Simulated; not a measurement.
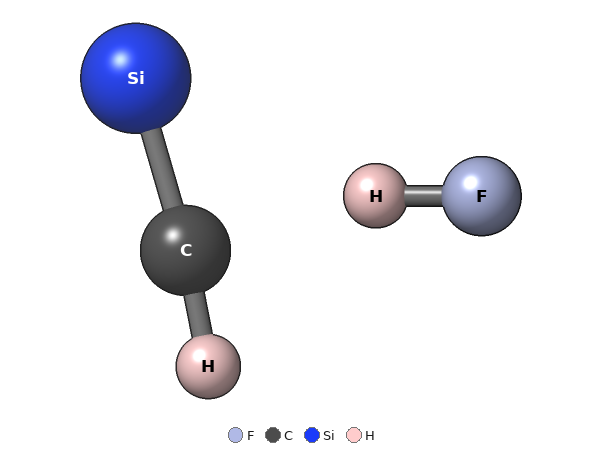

The species has charge −1 and is a spin singlet. The computed structure is the end point of a PBE0-D4/def2-TZVPD optimisation. No frequency run is at hand to confirm it as a minimum. Properties computed with RKS PBE0-D4/def2-TZVPPD.

Question: Give the HOMO energy (Kohn–Sham orbital) at this level.

Answer: −1.05 eV.

Cost: the PBE0-D4/def2-TZVPPD run behind this (5 atoms in its input) took 1.6 s of wall time on 2 threads of Arm Neoverse V1. The host was shared, and the program was a development build.
